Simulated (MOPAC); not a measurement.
# Geometry relaxation of C$_{2}$H$_{9}$AlFN (part 1 of 4)

The run: geometry relaxation of C$_{2}$H$_{9}$AlFN, SMILES [CH3][Al-]([CH3])([NH3+])[F]. Method and program: PM6-D3, closed shell, dispersion D3 (MOPAC 23.2.5).

The atoms were displaced at random from an optimised geometry.

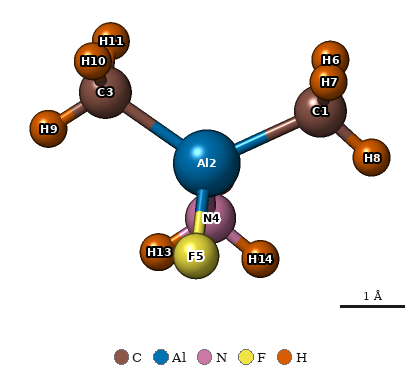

Figure 1. The input geometry (ball-and-stick view, seen at a tilt; atoms are numbered from 1 in the order of the input). Sticks mark near contacts.

### The input (input.mop)
```
PM6-D3 MULLIK BONDS DISP GNORM=0.01 CYCLES=300 AUX(PRECISION=9) THREADS=1
PM6-D3 optimise

C     -1.669108 +1     0.959239 +1    -0.205021 +1
Al     0.221251 +1     0.394964 +1    -0.368739 +1
C      1.441654 +1     0.555275 +1     1.151516 +1
N      0.065801 +1    -1.632785 +1    -0.604757 +1
F      0.893689 +1     0.625433 +1    -1.884070 +1
H     -2.151449 +1     0.566181 +1     0.705776 +1
H     -1.736855 +1     2.054254 +1    -0.129828 +1
H     -2.268847 +1     0.672175 +1    -1.075687 +1
H      2.405158 +1     0.075903 +1     0.968878 +1
H      1.674515 +1     1.623822 +1     1.358067 +1
H      1.026192 +1     0.141954 +1     2.084848 +1
H     -0.325337 +1    -2.134985 +1     0.198495 +1
H      0.957390 +1    -2.018835 +1    -0.801364 +1
H     -0.527887 +1    -1.847503 +1    -1.403840 +1
```

Run on 1 thread of Arm Neoverse N1, 60 GiB of memory available, shared host.

Run as:
```bash
mopac input.mop
```

### Log
```
MOPAC v23.2.5
PM6-D3 CALCULATION RESULTS

 *  PM6-D3     - CORRECT DISPERSION USING D3 METHOD
 *  THREADS=1  - MULTI-THREADING NOT USED
 *  CYCLES=    - DO A MAXIMUM OF 300 STEPS
 *  GNORM      - EXIT WHEN GRADIENT NORM DROPS BELOW 0.010
 *  AUX        - OUTPUT AUXILIARY INFORMATION
 *  DISP       - PRINT DISPERSION AND HYDROGEN BOND ENERGIES
 *  BONDS      - FINAL BOND-ORDER MATRIX TO BE PRINTED
 *  MULLIK     - THE MULLIKEN ANALYSIS TO BE PERFORMED
PM6-D3 MULLIK BONDS DISP GNORM=0.01 CYCLES=300 AUX(PRECISION=9) THREADS=1
 PM6-D3 optimise

   ATOM   CHEMICAL          X               Y               Z
  NUMBER   SYMBOL      (ANGSTROMS)     (ANGSTROMS)     (ANGSTROMS)

     1       C         -1.66910800  *   0.95923900  *  -0.20502100  *
     2      Al          0.22125100  *   0.39496400  *  -0.36873900  *
     3       C          1.44165400  *   0.55527500  *   1.15151600  *
     4       N          0.06580100  *  -1.63278500  *  -0.60475700  *
     5       F          0.89368900  *   0.62543300  *  -1.88407000  *
     6       H         -2.15144900  *   0.56618100  *   0.70577600  *
     7       H         -1.73685500  *   2.05425400  *  -0.12982800  *
     8       H         -2.26884700  *   0.67217500  *  -1.07568700  *
     9       H          2.40515800  *   0.07590300  *   0.96887800  *
    10       H          1.67451500  *   1.62382200  *   1.35806700  *
    11       H          1.02619200  *   0.14195400  *   2.08484800  *
    12       H         -0.32533700  *  -2.13498500  *   0.19849500  *
    13       H          0.95739000  *  -2.01883500  *  -0.80136400  *
    14       H         -0.52788700  *  -1.84750300  *  -1.40384000  *

          CARTESIAN COORDINATES

    NO.       ATOM           X           Y           Z

     1         C         -1.6691      0.9592     -0.2050
     2        Al          0.2213      0.3950     -0.3687
     3         C          1.4417      0.5553      1.1515
     4         N          0.0658     -1.6328     -0.6048
     5         F          0.8937      0.6254     -1.8841
     6         H         -2.1514      0.5662      0.7058
     7         H         -1.7369      2.0543     -0.1298
     8         H         -2.2688      0.6722     -1.0757
     9         H          2.4052      0.0759      0.9689
    10         H          1.6745      1.6238      1.3581
    11         H          1.0262      0.1420      2.0848
    12         H         -0.3253     -2.1350      0.1985
    13         H          0.9574     -2.0188     -0.8014
    14         H         -0.5279     -1.8475     -1.4038

           Empirical Formula: C2 H9 N Al F  =    14 atoms

      MOLECULAR POINT GROUP   :   Cs

      RHF CALCULATION, NO. OF DOUBLY OCCUPIED LEVELS = 16

          Geometry optimization using EF

          DIAGONAL MATRIX USED AS START HESSIAN
```

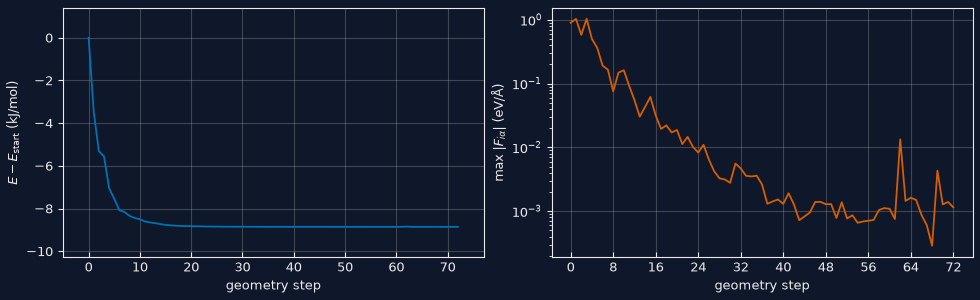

Figure 2. Progress of the relaxation, step by step (steps are counted from 0).

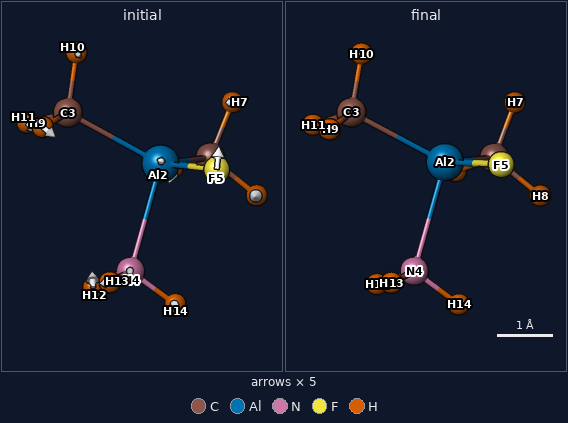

Figure 3. Before (left) and after (right) the relaxation, at one scale (ball-and-stick view, seen at a tilt). The white arrows give the displacements, magnified 5 times. The energy falls by 8.85 kJ/mol in 72 geometry steps. The largest force component goes from 0.9 to 0.0011 eV/Å. The atom that moves furthest after the best rigid fit is F5 (0.094 Å). Largest moves by element: F 0.094 Å, H 0.078 Å, Al 0.033 Å, N 0.025 Å, C 0.011 Å. Among the contacts that change: N4–H13 0.991 → 1.023 Å, Al2–N4 2.047 → 2.072 Å, C3–H10 1.113 → 1.091 Å, C1–Al2 1.980 → 1.961 Å. Among the angles that change: H6–C1–H7 105.7° → 109.2°, Al2–N4–H12 115.1° → 111.8°, Al2–C1–H8 112.5° → 109.7°. (Atoms are counted from 1 in the order of the input.)

```
 CYCLE:     1 TIME:   0.016 TIME LEFT:  2.00D  GRAD.:    50.576 HEAT: -134.2381
 CYCLE:     2 TIME:   0.008 TIME LEFT:  2.00D  GRAD.:    35.880 HEAT: -135.0734
 CYCLE:     3 TIME:   0.008 TIME LEFT:  2.00D  GRAD.:    32.354 HEAT: -135.5081
 CYCLE:     4 TIME:   0.004 TIME LEFT:  2.00D  GRAD.:    40.877 HEAT: -135.5659
 CYCLE:     5 TIME:   0.012 TIME LEFT:  2.00D  GRAD.:    23.725 HEAT: -135.9236
 CYCLE:     6 TIME:   0.004 TIME LEFT:  2.00D  GRAD.:    16.954 HEAT: -136.0404
 CYCLE:     7 TIME:   0.008 TIME LEFT:  2.00D  GRAD.:     8.613 HEAT: -136.1689
 CYCLE:     8 TIME:   0.008 TIME LEFT:  2.00D  GRAD.:     8.632 HEAT: -136.1890
 CYCLE:     9 TIME:   0.004 TIME LEFT:  2.00D  GRAD.:     4.599 HEAT: -136.2321
 CYCLE:    10 TIME:   0.008 TIME LEFT:  2.00D  GRAD.:     5.793 HEAT: -136.2554
 CYCLE:    11 TIME:   0.008 TIME LEFT:  2.00D  GRAD.:     7.821 HEAT: -136.2687
 CYCLE:    12 TIME:   0.004 TIME LEFT:  2.00D  GRAD.:     4.684 HEAT: -136.2948
 CYCLE:    13 TIME:   0.008 TIME LEFT:  2.00D  GRAD.:     3.167 HEAT: -136.3054
 CYCLE:    14 TIME:   0.004 TIME LEFT:  2.00D  GRAD.:     2.010 HEAT: -136.3140
 CYCLE:    15 TIME:   0.008 TIME LEFT:  2.00D  GRAD.:     2.684 HEAT: -136.3239
 CYCLE:    16 TIME:   0.004 TIME LEFT:  2.00D  GRAD.:     3.058 HEAT: -136.3322
 CYCLE:    17 TIME:   0.008 TIME LEFT:  2.00D  GRAD.:     1.843 HEAT: -136.3376
 CYCLE:    18 TIME:   0.004 TIME LEFT:  2.00D  GRAD.:     1.185 HEAT: -136.3414
 CYCLE:    19 TIME:   0.008 TIME LEFT:  2.00D  GRAD.:     1.054 HEAT: -136.3439
 CYCLE:    20 TIME:   0.004 TIME LEFT:  2.00D  GRAD.:     0.815 HEAT: -136.3461
 CYCLE:    21 TIME:   0.008 TIME LEFT:  2.00D  GRAD.:     0.789 HEAT: -136.3471
 CYCLE:    22 TIME:   0.004 TIME LEFT:  2.00D  GRAD.:     0.824 HEAT: -136.3483
 CYCLE:    23 TIME:   0.008 TIME LEFT:  2.00D  GRAD.:     0.784 HEAT: -136.3495
 CYCLE:    24 TIME:   0.004 TIME LEFT:  2.00D  GRAD.:     0.627 HEAT: -136.3508
 CYCLE:    25 TIME:   0.008 TIME LEFT:  2.00D  GRAD.:     0.487 HEAT: -136.3513
 CYCLE:    26 TIME:   0.004 TIME LEFT:  2.00D  GRAD.:     0.571 HEAT: -136.3521
 CYCLE:    27 TIME:   0.008 TIME LEFT:  2.00D  GRAD.:     0.373 HEAT: -136.3524
 CYCLE:    28 TIME:   0.004 TIME LEFT:  2.00D  GRAD.:     0.278 HEAT: -136.3527
 CYCLE:    29 TIME:   0.008 TIME LEFT:  2.00D  GRAD.:     0.196 HEAT: -136.3528
 CYCLE:    30 TIME:   0.004 TIME LEFT:  2.00D  GRAD.:     0.210 HEAT: -136.3529
 CYCLE:    31 TIME:   0.004 TIME LEFT:  2.00D  GRAD.:     0.191 HEAT: -136.3530
 CYCLE:    32 TIME:   0.008 TIME LEFT:  2.00D  GRAD.:     0.297 HEAT: -136.3534
 CYCLE:    33 TIME:   0.008 TIME LEFT:  2.00D  GRAD.:     0.210 HEAT: -136.3535
 CYCLE:    34 TIME:   0.004 TIME LEFT:  2.00D  GRAD.:     0.181 HEAT: -136.3537
 CYCLE:    35 TIME:   0.004 TIME LEFT:  2.00D  GRAD.:     0.178 HEAT: -136.3537
 CYCLE:    36 TIME:   0.008 TIME LEFT:  2.00D  GRAD.:     0.188 HEAT: -136.3539
 CYCLE:    37 TIME:   0.004 TIME LEFT:  2.00D  GRAD.:     0.136 HEAT: -136.3540
 CYCLE:    38 TIME:   0.008 TIME LEFT:  2.00D  GRAD.:     0.082 HEAT: -136.3540
 CYCLE:    39 TIME:   0.008 TIME LEFT:  2.00D  GRAD.:     0.083 HEAT: -136.3540
 CYCLE:    40 TIME:   0.004 TIME LEFT:  2.00D  GRAD.:     0.078 HEAT: -136.3540
 CYCLE:    41 TIME:   0.008 TIME LEFT:  2.00D  GRAD.:     0.068 HEAT: -136.3541
 CYCLE:    42 TIME:   0.004 TIME LEFT:  2.00D  GRAD.:     0.084 HEAT: -136.3541
 CYCLE:    43 TIME:   0.008 TIME LEFT:  2.00D  GRAD.:     0.062 HEAT: -136.3541
 CYCLE:    44 TIME:   0.008 TIME LEFT:  2.00D  GRAD.:     0.039 HEAT: -136.3541
 CYCLE:    45 TIME:   0.004 TIME LEFT:  2.00D  GRAD.:     0.048 HEAT: -136.3541
 CYCLE:    46 TIME:   0.008 TIME LEFT:  2.00D  GRAD.:     0.056 HEAT: -136.3541
 CYCLE:    47 TIME:   0.004 TIME LEFT:  2.00D  GRAD.:     0.070 HEAT: -136.3541
 CYCLE:    48 TIME:   0.004 TIME LEFT:  2.00D  GRAD.:     0.068 HEAT: -136.3541
 CYCLE:    49 TIME:   0.008 TIME LEFT:  2.00D  GRAD.:     0.068 HEAT: -136.3541
 CYCLE:    50 TIME:   0.004 TIME LEFT:  2.00D  GRAD.:     0.075 HEAT: -136.3541
 CYCLE:    51 TIME:   0.004 TIME LEFT:  2.00D  GRAD.:     0.045 HEAT: -136.3541
 CYCLE:    52 TIME:   0.008 TIME LEFT:  2.00D  GRAD.:     0.066 HEAT: -136.3542
 CYCLE:    53 TIME:   0.004 TIME LEFT:  2.00D  GRAD.:     0.042 HEAT: -136.3542
 CYCLE:    54 TIME:   0.008 TIME LEFT:  2.00D  GRAD.:     0.052 HEAT: -136.3541
 CYCLE:    55 TIME:   0.004 TIME LEFT:  2.00D  GRAD.:     0.037 HEAT: -136.3542
 CYCLE:    56 TIME:   0.004 TIME LEFT:  2.00D  GRAD.:     0.041 HEAT: -136.3541
 CYCLE:    57 TIME:   0.008 TIME LEFT:  2.00D  GRAD.:     0.041 HEAT: -136.3542
 CYCLE:    58 TIME:   0.004 TIME LEFT:  2.00D  GRAD.:     0.040 HEAT: -136.3542
 CYCLE:    59 TIME:   0.004 TIME LEFT:  2.00D  GRAD.:     0.053 HEAT: -136.3542
 CYCLE:    60 TIME:   0.008 TIME LEFT:  2.00D  GRAD.:     0.059 HEAT: -136.3542
 CYCLE:    61 TIME:   0.008 TIME LEFT:  2.00D  GRAD.:     0.048 HEAT: -136.3542
 CYCLE:    62 TIME:   0.004 TIME LEFT:  2.00D  GRAD.:     0.039 HEAT: -136.3542
 CYCLE:    63 TIME:   0.012 TIME LEFT:  2.00D  GRAD.:     0.816 HEAT: -136.3518
 CYCLE:    64 TIME:   0.004 TIME LEFT:  2.00D  GRAD.:     0.081 HEAT: -136.3542
 CYCLE:    65 TIME:   0.008 TIME LEFT:  2.00D  GRAD.:     0.084 HEAT: -136.3542
 CYCLE:    66 TIME:   0.004 TIME LEFT:  2.00D  GRAD.:     0.086 HEAT: -136.3542
 CYCLE:    67 TIME:   0.008 TIME LEFT:  2.00D  GRAD.:     0.053 HEAT: -136.3542
 CYCLE:    68 TIME:   0.004 TIME LEFT:  2.00D  GRAD.:     0.028 HEAT: -136.3542
 CYCLE:    69 TIME:   0.008 TIME LEFT:  2.00D  GRAD.:     0.020 HEAT: -136.3542
 CYCLE:    70 TIME:   0.004 TIME LEFT:  2.00D  GRAD.:     0.176 HEAT: -136.3541
 CYCLE:    71 TIME:   0.008 TIME LEFT:  2.00D  GRAD.:     0.053 HEAT: -136.3542
 CYCLE:    72 TIME:   0.004 TIME LEFT:  2.00D  GRAD.:     0.055 HEAT: -136.3542
 CYCLE:    73 TIME:   0.008 TIME LEFT:  2.00D  GRAD.:     0.062 HEAT: -136.3542

 HEAT OF FORMATION IS ESSENTIALLY STATIONARY

 -------------------------------------------------------------------------------
 PM6-D3 MULLIK BONDS DISP GNORM=0.01 CYCLES=300 AUX(PRECISION=9) THREADS=1
 PM6-D3 optimise

     GEOMETRY OPTIMISED USING EIGENVECTOR FOLLOWING (EF).
     SCF FIELD WAS ACHIEVED

                              PM6-D3 CALCULATION

          FINAL HEAT OF FORMATION =       -136.35418 KCAL/MOL =    -570.50589 KJ/MOL

          TOTAL ENERGY            =     -24742.60681 KCAL/MOL = ELECTRONIC ENERGY + CORE-CORE REPULSION
          ENERGY OF ATOMS         =      24608.33335 KCAL/MOL
                              SUM =       -134.27347 KCAL/MOL
          DISPERSION ENERGY       =         -2.03155 KCAL/MOL
          H-BOND ENERGY           =         -0.04916 KCAL/MOL
                              SUM =       -136.35418 KCAL/MOL = FINAL HEAT OF FORMATION

          TOTAL ENERGY            =      -1072.94098 EV
          ELECTRONIC ENERGY       =      -3360.28745 EV
          CORE-CORE REPULSION     =       2287.34647 EV
          COSMO AREA              =        136.09 SQUARE ANGSTROMS
          COSMO VOLUME            =        128.38 CUBIC ANGSTROMS

          GRADIENT NORM           =          0.06230          =       0.01665 PER ATOM
          IONIZATION POTENTIAL    =          9.764623 EV
          HOMO LUMO ENERGIES (EV) =         -9.765  2.145
          NO. OF FILLED LEVELS    =         16
          MOLECULAR WEIGHT        =         93.0797         POINT GROUP:  Cs

          MOLECULAR DIMENSIONS (Angstroms)

            Atom       Atom       Distance
            H     9    H     8     5.05122
            H    13    H    10     4.14578
            H     6    F     5     3.39983

          SCF CALCULATIONS        =         78

          WALL-CLOCK TIME         =      0.461 SECONDS
          COMPUTATION TIME        =      0.356 SECONDS

   ATOM   CHEMICAL          X               Y               Z
  NUMBER   SYMBOL      (ANGSTROMS)     (ANGSTROMS)     (ANGSTROMS)

     1       C         -1.66797976  *   0.94557890  *  -0.21727723  *
     2      Al          0.21218921  *   0.40790414  *  -0.36578479  *
     3       C          1.45694943  *   0.54809545  *   1.14332491  *
     4       N          0.04510945  *  -1.64613301  *  -0.58139406  *
     5       F          0.89999303  *   0.68569494  *  -1.86572189  *
     6       H         -2.11583846  *   0.50096430  *   0.66614254  *
     7       H         -1.70724464  *   2.03218380  *  -0.13216651  *
     8       H         -2.20621926  *   0.64505966  *  -1.11268523  *
     9       H          2.38900461  *   0.04571576  *   0.89717899  *
    10       H          1.66329637  *   1.60447040  *   1.31931151  *
    11       H          1.01296487  *   0.11675797  *   2.03527815  *
    12       H         -0.34658662  *  -2.08354180  *   0.25280588  *
    13       H          0.96270715  *  -2.06169462  *  -0.75779350  *
    14       H         -0.55924879  *  -1.87383512  *  -1.37417988  *

                             CARTESIAN COORDINATES

   1    C       -1.667979758     0.945578902    -0.217277227
   2   Al        0.212189210     0.407904137    -0.365784793
   3    C        1.456949430     0.548095452     1.143324910
   4    N        0.045109450    -1.646133010    -0.581394060
   5    F        0.899993028     0.685694945    -1.865721893
   6    H       -2.115838456     0.500964301     0.666142539
   7    H       -1.707244640     2.032183803    -0.132166508
   8    H       -2.206219264     0.645059661    -1.112685232
   9    H        2.389004613     0.045715761     0.897178986
  10    H        1.663296373     1.604470397     1.319311508
  11    H        1.012964871     0.116757970     2.035278151
  12    H       -0.346586619    -2.083541804     0.252805882
  13    H        0.962707152    -2.061694619    -0.757793498
  14    H       -0.559248790    -1.873835116    -1.374179885

           Empirical Formula: C2 H9 N Al F  =    14 atoms

      MOLECULAR POINT GROUP   :   Cs

                  EIGENVALUES
 -36.84162 -32.89307 -23.48251 -23.29925 -17.90980 -17.82988 -14.62455 -13.62928
 -13.41956 -13.17105 -12.86285 -12.73463 -12.55022 -12.38345 -10.93811  -9.76462
   2.14529   4.28113   4.89787   5.16413   5.22224   5.92973   6.42415   6.99921
   7.07202   7.09751   7.13037   8.08195   8.12244  97.74486  98.15157  98.21113
  99.33604  99.43017

              NET ATOMIC CHARGES AND DIPOLE CONTRIBUTIONS

  ATOM NO.   TYPE          CHARGE      No. of ELECS.   s-Pop       p-Pop       d-Pop
    1          C          -0.769147        4.7691     1.10685     3.66230
    2         Al           0.836320        2.1637     0.81639     1.26527     0.08202
    3          C          -0.769138        4.7691     1.10684     3.66230
    4          N          -0.393379        5.3934     1.47289     3.92049
    5          F          -0.505983        7.5060     1.96755     5.53843
    6          H           0.148347        0.8517     0.85165
    7          H           0.163985        0.8360     0.83602
    8          H           0.153932        0.8461     0.84607
    9          H           0.153735        0.8463     0.84626
   10          H           0.164039        0.8360     0.83596
   11          H           0.148473        0.8515     0.85153
   12          H           0.219050        0.7810     0.78095
   13          H           0.225008        0.7750     0.77499
   14          H           0.224758        0.7752     0.77524
 DIPOLE           X         Y         Z       TOTAL
 POINT-CHG.    -1.255    -5.063     1.407     5.403
 HYBRID        -0.067    -0.697    -0.049     0.702
 SUM           -1.322    -5.760     1.358     6.064

          ATOMIC ORBITAL ELECTRON POPULATIONS

     Atom    s        px        py        pz      x^2-y^2     xz        z^2       yz        xy
    1  C   1.10685   1.31374   1.19132   1.15724
    2 Al   0.81639   0.52664   0.28537   0.45326   0.02046   0.02062   0.01908   0.01009   0.01177
    3  C   1.10684   1.23049   1.17752   1.25429
    4  N   1.47289   1.18636   1.54936   1.18478
    5  F   1.96755   1.91249   1.95759   1.66835
    6  H   0.85165
    7  H   0.83602
    8  H   0.84607
    9  H   0.84626
   10  H   0.83596
   11  H   0.85153
   12  H   0.78095
   13  H   0.77499
   14  H   0.77524

          BONDING CONTRIBUTION OF EACH M.O.

  0.1600  1.5820  2.0701  2.0440  1.9704  1.9666  1.3280  1.3184  0.6884  1.7636
  0.8328  1.8628  1.4813  1.2776  1.5177  1.6226 -1.7725 -2.0113 -1.1810 -1.8209
 -1.8692 -1.4437 -1.5897 -1.9514 -1.9356 -1.9256 -1.9066 -1.9040 -1.8962 -0.0343
 -0.0718 -0.0320 -0.0699 -0.0706

            (VALENCIES)   BOND ORDERS

     1  C     (3.811)     6  H 0.963     8  H 0.961     7  H 0.955     2 Al 0.886     3  C 0.018     5  F 0.013

     2 Al     (3.057)     1  C 0.886     3  C 0.886     5  F 0.755     4  N 0.449    10  H 0.014     7  H 0.014
                          6  H 0.011    11  H 0.011     9  H 0.010     8  H 0.010

     3  C     (3.811)    11  H 0.963     9  H 0.961    10  H 0.955     2 Al 0.886     1  C 0.018     5  F 0.013

     4  N     (3.301)    12  H 0.942    14  H 0.940    13  H 0.940     2 Al 0.449

     5  F     (0.800)     2 Al 0.755     1  C 0.013     3  C 0.013

     6  H     (0.978)     1  C 0.963     2 Al 0.011

     7  H     (0.973)     1  C 0.955     2 Al 0.014

     8  H     (0.976)     1  C 0.961     2 Al 0.010

     9  H     (0.976)     3  C 0.961     2 Al 0.010

    10  H     (0.973)     3  C 0.955     2 Al 0.014

    11  H     (0.978)     3  C 0.963     2 Al 0.011

    12  H     (0.952)     4  N 0.942

    13  H     (0.949)     4  N 0.940

    14  H     (0.949)     4  N 0.940

           MULLIKEN POPULATION ANALYSIS

        MULLIKEN POPULATIONS AND CHARGES

      NO.  ATOM   POPULATION      CHARGE
        1    C     5.092973     -1.092973
        2   Al     1.421150      1.578850
        3    C     5.092943     -1.092943
        4    N     5.687436     -0.687436
        5    F     7.584120     -0.584120
        6    H     0.827746      0.172254
        7    H     0.809160      0.190840
        8    H     0.820907      0.179093
        9    H     0.821140      0.178860
       10    H     0.809074      0.190926
       11    H     0.827604      0.172396
       12    H     0.739462      0.260538
       13    H     0.733004      0.266996
       14    H     0.733280      0.266720

 *                    *
 * JOB ENDED NORMALLY *
 *                    *

 TOTAL JOB TIME:             0.47 SECONDS

 == MOPAC DONE ==
```

### Trajectory as extended XYZ (Å, eV, eV/Å), 57 of the 73 frames kept, from step=0 to step=72
```
14
Properties=species:S:1:pos:R:3:forces:R:3 step=0 energy=-5.82111
C    -1.6691    0.9592   -0.2050   -0.3308   0.1214   0.1873
Al    0.2213    0.3950   -0.3687   -0.6602   0.3695   0.3226
C     1.4417    0.5553    1.1515    0.4901   0.4008   0.7780
N     0.0658   -1.6328   -0.6048   -0.7707  -0.1444   0.2034
F     0.8937    0.6254   -1.8841    0.0347   0.0955  -0.0015
H    -2.1514    0.5662    0.7058    0.4093  -0.0164  -0.3511
H    -1.7369    2.0543   -0.1298    0.2680  -0.2239  -0.0614
H    -2.2688    0.6722   -1.0757    0.3450  -0.0687   0.1362
H     2.4052    0.0759    0.9689   -0.1905  -0.0465  -0.1996
H     1.6745    1.6238    1.3581   -0.2843  -0.4380  -0.2710
H     1.0262    0.1420    2.0848   -0.0726   0.0889  -0.4859
H    -0.3253   -2.1350    0.1985    0.0493   0.1968   0.0325
H     0.9574   -2.0188   -0.8014    0.9003  -0.3685  -0.1123
H    -0.5279   -1.8475   -1.4038   -0.1877   0.0335  -0.1770
```
